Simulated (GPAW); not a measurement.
# Fe8N (I4/mmm): the Fe K absorption edge

What does one-electron theory with a core hole give for the Fe K edge of Fe8N (I4/mmm)?

Method: X-ray absorption from dipole matrix elements to empty bands, plane-wave PAW LDA, in GPAW 26.7.0.

### Step 1. Set-up

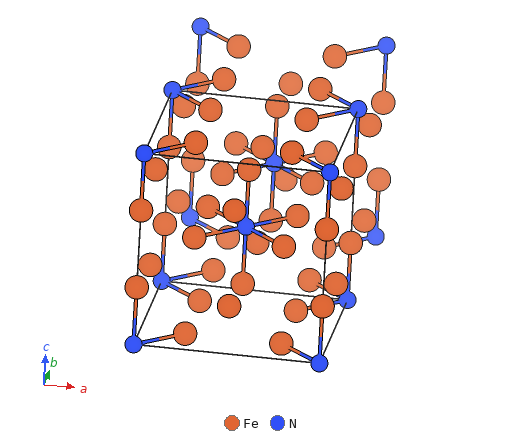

The starting structure, seen from a free direction (iron orange, nitrogen blue). 1×2×1 cells are drawn. This picture shows the conventional cell, with its axes. Some periodic images of atoms are drawn too.

### Step 2. The field without a hole

A plain self-consistent run shows whether there is a gap and which moments survive; both decide the set-up of the core-hole run.

scf.py

```python
import numpy as np
from ase import Atoms
from ase.parallel import parprint, paropen
from gpaw import GPAW, PW, FermiDirac, Mixer, MixerDif, setup_paths
from gpaw.test import gen
setup_paths.insert(0, '.')
gen('Fe', name='nch1s', xcname='LDA', corehole=(1, 0, 0), write_xml=True)
from gpaw.mpi import world
world.barrier()

atoms = Atoms('Fe8N',
    cell=[[-2.85418985, 2.85418985, 3.09293611],
     [2.85418985, -2.85418985, 3.09293611],
     [2.85418985, 2.85418985, -3.09293611]],
    scaled_positions=[[0.75, 0.25, 0.5],
     [0.75893183, 0.75893183, 0.51786365],
     [0.75893183, 0.24106817, 0],
     [0.24106817, 0.75893183, 0],
     [0.24106817, 0.24106817, 0.48213635],
     [0.70138723, 0.70138723, 0],
     [0.29861277, 0.29861277, 0],
     [0.25, 0.75, 0.5],
     [0, 0, 0]],
    magmoms=[4.0, 4.0, 4.0, 4.0, 4.0, 4.0, 4.0, 4.0, 0.0],
    pbc=True)
atoms.calc = calc = GPAW(legacy_gpaw=True, mode=PW(500, force_complex_dtype=True), xc='LDA', setups={0: 'nch1s'},
    kpts={'size': (5, 5, 5), 'gamma': True}, occupations=FermiDirac(0.05),
    charge=0, mixer=MixerDif(0.05, 8, 50), maxiter=150,
    convergence={'density': 0.0001, 'eigenstates': 1e-6}, txt='scf.txt')
energy = atoms.get_potential_energy() + calc.get_reference_energy()
ef = calc.get_fermi_level()
out = dict(energy=energy, fermi=ef, forces=atoms.get_forces().tolist(), magmoms=atoms.get_magnetic_moments().tolist())
parprint(f'all-electron energy {energy:.4f} eV, Fermi level {ef:.4f} eV')
ev = np.array([[calc.get_eigenvalues(k, s) for k in range(len(calc.get_ibz_k_points()))] for s in range(calc.get_number_of_spins())])
out['homo'], out['lumo'], out['counts'] = ev[ev < ef].max(), ev[ev > ef].min(), sorted(set((ev < ef).sum((0, 2)).tolist()))
out['filled'] = (ev[:, 0] < ef).sum(1).tolist()
import json
with paropen('out.json', 'w') as f:
    json.dump(out, f)
```

Launch:

```sh
OMP_NUM_THREADS=1 mpirun -n 4 gpaw python scf.py
```

Numbers of over 12 decimals in the logs are rounded to 6 here.

Log:

```text
Input parameters:
  convergence: {density: 0.0001,
                eigenstates: 1e-06}
  kpts: {gamma: True,
         size: (5, 5, 5)}
  maxiter: 150
  mixer: {backend: pulay,
          beta: 0.05,
          method: difference,
          nmaxold: 8,
          weight: 50}
  mode: {ecut: 500.0,
         force_complex_dtype: True,
         name: pw}
  occupations: {fixmagmom: False,
                name: fermi-dirac,
                width: 0.05}
  setups: {0: nch1s}

Initialize ...

[... PAW data sets ...]

Reference energy: -277934.389406  # eV

Spin-polarized calculation.
Initial magnetic moment: 32.000000

[... convergence settings ...]
Symmetries present (total): 8
  [... symmetry matrices ...]

125 k-points: 5 x 5 x 5 Monkhorst-Pack grid
18 k-points in the irreducible part of the Brillouin zone
       k-points in crystal coordinates                weights
   0:     0.00000000    0.00000000    0.00000000          1/125
   1:     0.20000000   -0.20000000    0.00000000          4/125
   2:     0.20000000   -0.20000000    0.20000000          4/125
   3:     0.20000000    0.00000000    0.00000000          8/125
   4:     0.20000000    0.20000000   -0.20000000          2/125
   5:     0.40000000   -0.40000000    0.00000000          4/125
   6:     0.40000000   -0.40000000    0.20000000          8/125
   7:     0.40000000   -0.40000000    0.40000000          4/125
   8:     0.40000000   -0.20000000    0.00000000         16/125
   9:     0.40000000   -0.20000000    0.20000000          8/125
          ...
  17:     0.40000000    0.40000000    0.40000000          8/125

Wave functions: Plane wave expansion
  Cutoff energy: 500.000 eV
  Number of coefficients (min, max): 2550, 2587
  Pulay-stress correction: 0.000000 eV/Ang^3 (de/decut=0.000000)
  Using FFTW library
  Wavefunction extrapolation:
    Improved wavefunction reuse through dual PAW basis

Occupation numbers: Fermi-Dirac:
  width: 0.0500  # eV

Eigensolver
   Davidson(niter=2)

Densities:
  Coarse grid: 27*27*27 grid
  Fine grid: 54*54*54 grid
  Total Charge: 0.000000

Density mixing:
  Method: difference
  Backend: pulay
  Linear mixing parameter: 0.05
  old densities: 8
  Width of damping distribution: 1.1
  Damping of long wavelength oscillations: 50

[... Hamiltonian set-up ...]
Number of atoms: 9
Number of atomic orbitals: 76
Number of bands in calculation: 65
Number of valence electrons: 69
Bands to converge: occupied

... initialized

Initializing position-dependent things.

Density initialized from atomic densities
Creating initial wave functions:
  65 bands from LCAO basis set

           Fe
         Fe     Fe
             Fe
           Fe Fe
                  Fe
                Fe
           N

Atomic positions and initial magnetic moments

Positions:
   0 Fe     0.000000    2.854190    1.546468    ( 0.0000,  0.0000,  4.0000)
   1 Fe     1.478081    1.478081    3.092936    ( 0.0000,  0.0000,  4.0000)
   2 Fe    -1.478081    1.478081    3.092936    ( 0.0000,  0.0000,  4.0000)
   3 Fe     1.478081   -1.478081    3.092936    ( 0.0000,  0.0000,  4.0000)
   4 Fe     1.376109    1.376109   -0.000000    ( 0.0000,  0.0000,  4.0000)
   5 Fe     0.000000   -0.000000    4.338692    ( 0.0000,  0.0000,  4.0000)
   6 Fe    -0.000000    0.000000    1.847180    ( 0.0000,  0.0000,  4.0000)
   7 Fe     2.854190    0.000000    1.546468    ( 0.0000,  0.0000,  4.0000)
   8 N      0.000000    0.000000    0.000000    ( 0.0000,  0.0000,  0.0000)

Unit cell:
           periodic     x           y           z      points  spacing
  1. axis:    yes   -2.854190    2.854190    3.092936    27     0.1554
  2. axis:    yes    2.854190   -2.854190    3.092936    27     0.1554
  3. axis:    yes    2.854190    2.854190   -3.092936    27     0.1495

  Lengths:   5.085180   5.085180   5.085180
  Angles:  111.711811 111.711811 105.077386

Effective grid spacing dv^(1/3) = 0.1724

iter:   1   -86.467847                   +32.0450
iter:   2   -88.940690   -0.55  -1.41    +24.8188
iter:   3   -89.336306   -1.47  -1.44    +19.3425
iter:   4   -89.214897   -2.03  -1.52    +19.2376
iter:   5   -89.227774   -2.44  -1.63    +19.0594
iter:   6   -89.355073   -1.60  -1.68    +18.9446
iter:   7   -89.338835   -1.99  -2.15    +18.9207
iter:   8   -89.345680c  -2.30  -2.26    +18.8103
iter:   9   -89.336876c  -2.43  -2.23    +18.6675
iter:  10   -89.331156c  -3.30  -2.44    +18.6901
iter:  11   -89.336794c  -3.32  -2.56    +18.6613
iter:  12   -89.333887c  -3.94  -2.54    +18.6620
iter:  13   -89.330464c  -4.03  -2.61    +18.6538
iter:  14   -89.330869c  -4.54  -2.76    +18.6463
[...]
iter:  25   -89.326610c  -5.21  -3.49    +18.6342
iter:  26   -89.326601c  -5.60  -3.90    +18.6359
iter:  27   -89.326609c  -5.61  -3.99    +18.6365
iter:  28   -89.326596c  -6.24c -4.05c   +18.6365

Converged after 28 iterations.

Dipole moment: (0.000000, -0.000000, 0.000000) |e|*Ang

Total magnetic moment: (0.000000, 0.000000, 18.636489)
Local magnetic moments:
   0 Fe ( 0.000000,  0.000000,  2.743303)
   1 Fe ( 0.000000,  0.000000,  2.247263)
   2 Fe ( 0.000000,  0.000000,  2.247263)
   3 Fe ( 0.000000,  0.000000,  2.247263)
   4 Fe ( 0.000000,  0.000000,  2.247263)
   5 Fe ( 0.000000,  0.000000,  2.028419)
   6 Fe ( 0.000000,  0.000000,  2.028419)
   7 Fe ( 0.000000,  0.000000,  2.743303)
   8 N  ( 0.000000,  0.000000, -0.032129)

Energy contributions relative to reference atoms: (reference = -277934.389406)

Kinetic:        +51.909873
Potential:      -43.661114
External:        +0.000000
XC:             -97.913616
Entropy (-ST):   -0.062201
Local:           +0.369361
SIC:             +0.000000
--------------------------
Free energy:    -89.357696
Extrapolated:   -89.326596

Spin contamination: 0.278342 electrons
Showing only first 2 kpts
                      Up                     Down
 Kpt  Band  Eigenvalues  Occupancy  Eigenvalues  Occupancy
  0    32      8.37306    1.00000     10.82392    0.00000
  0    33      8.46027    1.00000     10.87381    0.00000
  0    34      8.48768    1.00000     10.95507    0.00000
  0    35      8.54771    1.00000     10.99528    0.00000

  1    32      8.35758    1.00000     10.80416    0.00000
  1    33      8.41989    1.00000     10.80873    0.00000
  1    34      8.42705    1.00000     10.87931    0.00000
  1    35      8.53071    1.00000     11.00136    0.00000

Fermi level: 9.54777

No gap
No difference between direct/indirect transitions

Forces in eV/Ang:
  0 Fe    0.00000    0.00000    0.00000
  1 Fe    0.05447    0.05447    0.00000
  2 Fe   -0.05447    0.05447   -0.00000
  3 Fe    0.05447   -0.05447    0.00000
  4 Fe   -0.05447   -0.05447    0.00000
  5 Fe    0.00000   -0.00000    0.51264
  6 Fe    0.00000   -0.00000   -0.51264
  7 Fe    0.00000    0.00000   -0.00000
  8 N    -0.00000    0.00000    0.00000
Scalar-relativistic atomic LDA calculation for Fe (Iron, Z=26)
Core hole in 1s state (1s occupation: 2.0)
600 radial gridpoints.
|------------------------------------------------|
|------------------------------------------------|
[... the atom generator's iteration count ...]

Energy contributions:
-------------------------
Kinetic:    +1284.264080
XC:           -53.235167
Potential:  -2501.009771
-------------------------
Total:      -1269.980858

state      eigenvalue         ekin         rmax
-----------------------------------------------
1s^2.0 :  -256.537163   333.052433        0.038
2s^2.0 :   -30.049693    60.753742        0.223
2p^6.0 :   -25.651450    59.336601        0.180
3s^2.0 :    -3.435663    13.232265        0.701
3p^6.0 :    -2.202535    11.546501        0.712
3d^6.0 :    -0.284898     7.086297        0.707
4s^2.0 :    -0.201423     1.185406        2.391
4p^0.0 :    -0.052601     0.544936        3.296
-----------------------------------------------
(units: Bohr and Hartree)

Generating PAW setup
Kinetic energy of the core from tauc = 1248.722333
Cutoffs:
rc(s)=2.200
rc(p)=2.000
rc(d)=2.000
rc(vbar)=1.800
rc(comp)=2.000
rc(nct)=2.200

Kinetic energy of the core states: 1239.375486
Charge: 0.0
Core electrons: 18.0
Valence electrons: 8.0
Pseudo-core charge: 0.898909
Shape function alpha=2.500
Pseudo-electron charge 4.996357
state    eigenvalue         norm
--------------------------------
4s(2) :    -0.201423     1.027602
*s    :     0.798577
4p(0) :    -0.052601     0.991270
*p    :     0.947399
3d(6) :    -0.284898     0.340374
*d    :     0.715102
--------------------------------

Diagonalizing with gridspacing h=0.050

state   all-electron     PAW
-------------------------------
4s:      -0.201423    -0.201507
4p:      -0.052601    -0.052622
3d:      -0.284898    -0.285412
*f:                    0.070434
-------------------------------
all-electron energy -278023.7160 eV, Fermi level 9.5478 eV
```

The job ended after 68 s (4 MPI ranks of AMD EPYC 7R13 (Zen 3), shared host; peak memory 0.41 GiB).

The mesh shows no gap, so the system is treated as a metal and the core electron is put at the Fermi level (neutral cell).

Site moments (μB): 2.74, 2.25, 2.25, 2.25, 2.25, 2.03, 2.03, 2.74, -0.03.

### Step 3. Reference energy of the supercell

The photon energy needs a difference of total energies, so the cell and mesh of the coming hole run are first run without a hole.

Edit scf.py of step 2 so:

```diff
@@ -10,19 +10,28 @@
 
-atoms = Atoms('Fe8N',
-    cell=[[-2.85418985, 2.85418985, 3.09293611],
-     [2.85418985, -2.85418985, 3.09293611],
-     [2.85418985, 2.85418985, -3.09293611]],
-    scaled_positions=[[0.75, 0.25, 0.5],
-     [0.75893183, 0.75893183, 0.51786365],
+atoms = Atoms('Fe16N2',
+    cell=[[0, 5.7083797, 0],
+     [5.7083797, 0, 0],
+     [0, 0, -6.18587222]],
+    scaled_positions=[[0.5, 0, 0.75],
+     [0, 0.5, 0.25],
+     [0.25893183, 0.25893183, 0.5],
+     [0.75893183, 0.75893183, 0],
+     [0.25893183, 0.74106817, 0.5],
      [0.75893183, 0.24106817, 0],
+     [0.74106817, 0.25893183, 0.5],
      [0.24106817, 0.75893183, 0],
-     [0.24106817, 0.24106817, 0.48213635],
-     [0.70138723, 0.70138723, 0],
-     [0.29861277, 0.29861277, 0],
-     [0.25, 0.75, 0.5],
-     [0, 0, 0]],
-    magmoms=[4.0, 4.0, 4.0, 4.0, 4.0, 4.0, 4.0, 4.0, 0.0],
+     [0.24106817, 0.24106817, 0],
+     [0.74106817, 0.74106817, 0.5],
+     [0, 0, 0.29861277],
+     [0.5, 0.5, 0.79861277],
+     [0, 0, 0.70138723],
+     [0.5, 0.5, 0.20138723],
+     [0, 0.5, 0.75],
+     [0.5, 0, 0.25],
+     [0, 0, 0],
+     [0.5, 0.5, 0.5]],
+    magmoms=[4.0, 4.0, 4.0, 4.0, 4.0, 4.0, 4.0, 4.0, 4.0, 4.0, 4.0, 4.0, 4.0, 4.0, 4.0, 4.0, 0.0, 0.0],
     pbc=True)
 atoms.calc = calc = GPAW(legacy_gpaw=True, mode=PW(500, force_complex_dtype=True), xc='LDA', setups={0: 'nch1s'},
-    kpts={'size': (5, 5, 5), 'gamma': True}, occupations=FermiDirac(0.05),
+    kpts={'size': (3, 3, 3), 'gamma': True}, occupations=FermiDirac(0.1),
     charge=0, mixer=MixerDif(0.05, 8, 50), maxiter=150,
```

Log:

```text
Input parameters:
  convergence: {density: 0.0001,
                eigenstates: 1e-06}
  kpts: {gamma: True,
         size: (3, 3, 3)}
  maxiter: 150
  mixer: {backend: pulay,
          beta: 0.05,
          method: difference,
          nmaxold: 8,
          weight: 50}
  mode: {ecut: 500.0,
         force_complex_dtype: True,
         name: pw}
  occupations: {fixmagmom: False,
                name: fermi-dirac,
[...]
*s    :     0.798577
4p(0) :    -0.052601     0.991270
*p    :     0.947399
3d(6) :    -0.284898     0.340374
*d    :     0.715102
--------------------------------

Diagonalizing with gridspacing h=0.050

state   all-electron     PAW
-------------------------------
4s:      -0.201423    -0.201507
4p:      -0.052601    -0.052622
3d:      -0.284898    -0.285412
*f:                    0.070434
-------------------------------
all-electron energy -556047.3871 eV, Fermi level 9.5278 eV
[key lines of the parts left out:]
Converged after 29 iterations.
Dipole moment: (-0.000000, -0.000000, 0.000000) |e|*Ang
Free energy:   -178.861564
Fermi level: 9.52784
```

The job ended after 1.7 min (4 MPI ranks; peak memory 0.62 GiB; 6.8 min of CPU time).

Reference energy: -556047.387 eV with the cores included.

(Part 1 of 4 ends here.)

[Banner, clock and machine lines of the logs are left out without a mark of their own.]

[Logs are printed without paths, hosts, clocks, repeated set-up lines and the standing remarks that a program may print on its own settings, such as how far it seeks lower states.]

[Hosts, paths, dates, database ids (printed as entryN), source tags and the programs' standing remarks are cut or masked in the printed files.]

[Lists of maxima count a maximum above −3 eV only where it reaches 4 % of the highest in the window and stands out from its surroundings by 2 % of it (1.5 % where it reaches 55 %); shoulders and weaker maxima are passed over, and of the rest the first, up to two pre-edge ones and the few strongest are named.]
